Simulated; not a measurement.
## Electronic structure of C3H7NOSi (SMILES C#COC(N)[SiH3]) in real space

```csv
atom,x (Å),y (Å),z (Å)
C,-1.3975,-2.5442,-0.5124
C,-0.8520,-1.7207,0.1718
O,-0.2576,-0.8418,0.9008
C,0.6463,0.0955,0.1446
N,1.6174,0.6324,0.9943
Si,-0.4172,1.4726,-0.6355
H,-1.8967,-3.2799,-1.0936
H,1.1192,-0.5282,-0.6194
H,2.2389,-0.0537,1.4004
H,1.2480,1.2431,1.7085
H,-0.7397,2.4345,0.4519
H,0.3715,2.1531,-1.6926
H,-1.6605,0.9027,-1.2042
```

Geometry: PBE0-D4/def2-TZVP.

Method: RKS PBE0-D4/def2-TZVPP.

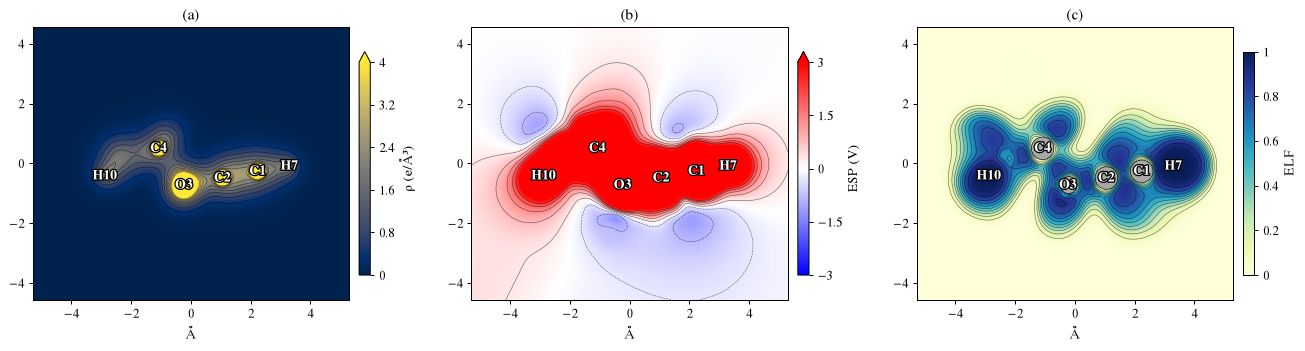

Figure 1. (a) total electron density; (b) molecular electrostatic potential; (c) electron localisation function on the plane of atoms C2, O3 and C4. Grey discs cover the atomic cores in the ELF map.

Q: Read the bonding off the picture.

A: The plane passes through C, O and H nuclei. C–C (1.20 Å): ρ at the midpoint is about 2.7 e/Å³; the ELF peaks at about 0.80 between the atoms; a multiple bond. C–O (1.29 Å): ρ is about 2.7 e/Å³ halfway; the ELF peaks at about 0.85 between the atoms: a polar covalent bond. C–H (1.06 Å): ρ at the midpoint is about 2.1 e/Å³; the ELF climbs to about 1 towards the hydrogen, as it does in any bond to H: a covalent bond by its length. The ELF also peaks beside O3 and N5, away from the bonds: lone-pair regions. In this plane, outside the dense part of the molecule, the potential is most negative (−1.3 V) near O3.

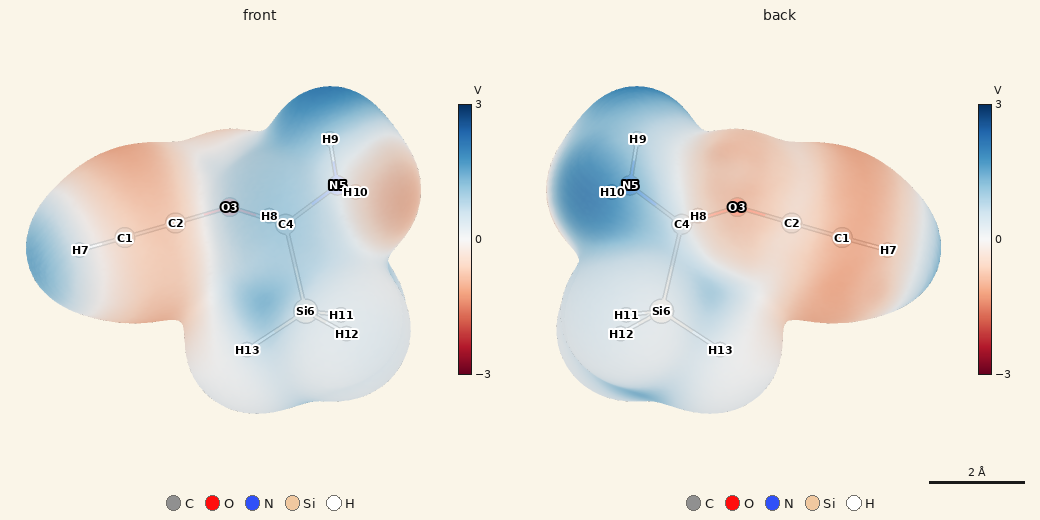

Figure 2. The molecular electrostatic potential painted on the density surface at 0.002 e/bohr³, seen from the front and from behind; red is negative and blue positive.

Q: Describe the electrostatic potential map.

A: The most negative region (about −1.1 V, or −25 kcal/mol for a unit charge) lies over C1 and C2, the most positive (about +2.0 V, or +46 kcal/mol for a unit charge) over H9 and H10.

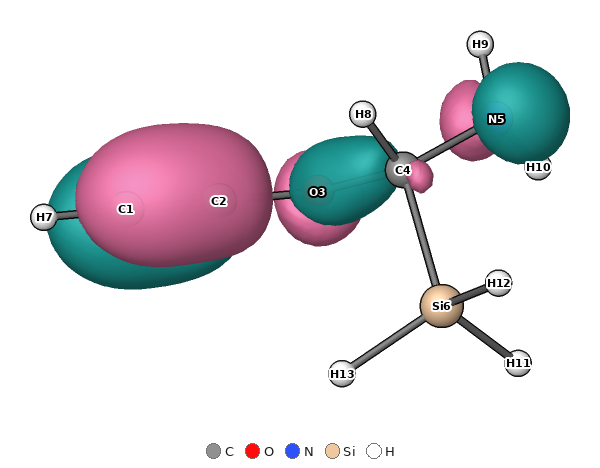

Figure 3. The HOMO−1 at ±0.15 Å⁻³ᐟ² (teal and pink are the two phases), seen at an oblique angle.

Q: Describe this orbital and give its energy.

A: By Hirshfeld shares it lies mainly on C1 (about 40 %), C2 (about 30 %), O3 (about 10 %) and N5 (about 10 %); π-bonding across C1–C2. Its energy is −7.37 eV.

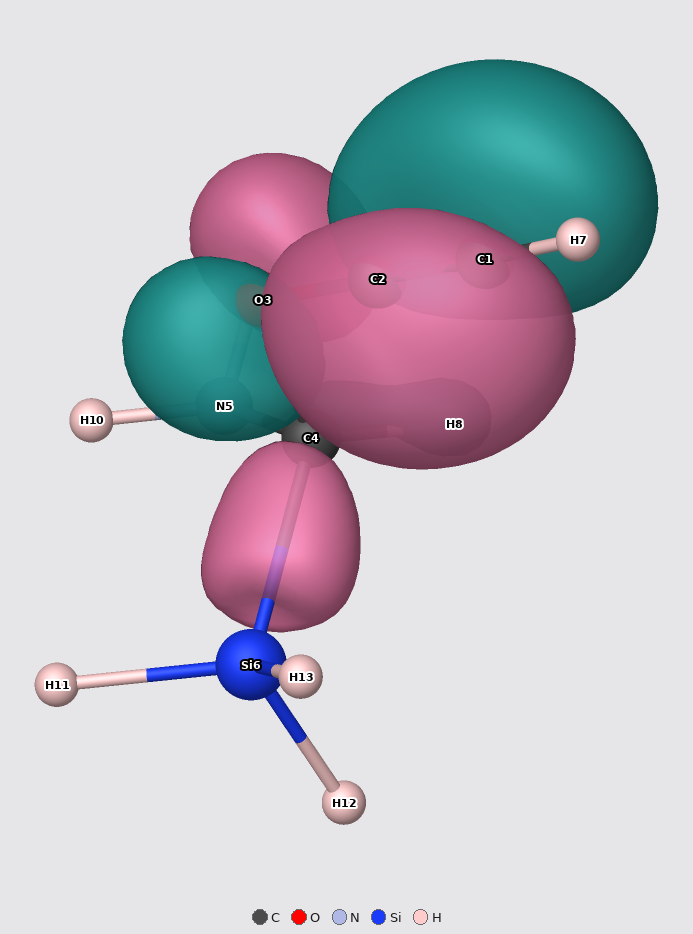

Figure 4. The HOMO at ±0.1 Å⁻³ᐟ² (teal and pink are the two phases), seen at an oblique angle.

Q: Where does this orbital lie, and at what energy?

A: By Hirshfeld shares it lies mainly on C1 (about 40 %), C2 (about 25 %) and O3 (about 20 %). Its energy is −6.80 eV.

The PBE0-D4/def2-TZVPP single point behind this (13 atoms in its input) needed 4 s of wall time on 4 threads of Arm Neoverse V1. Command: `dft run in.yaml --threads 4 --pin off --events-out ev --progress --plain --max-ram 10444MiB`. The host was shared, and the program was a development build.
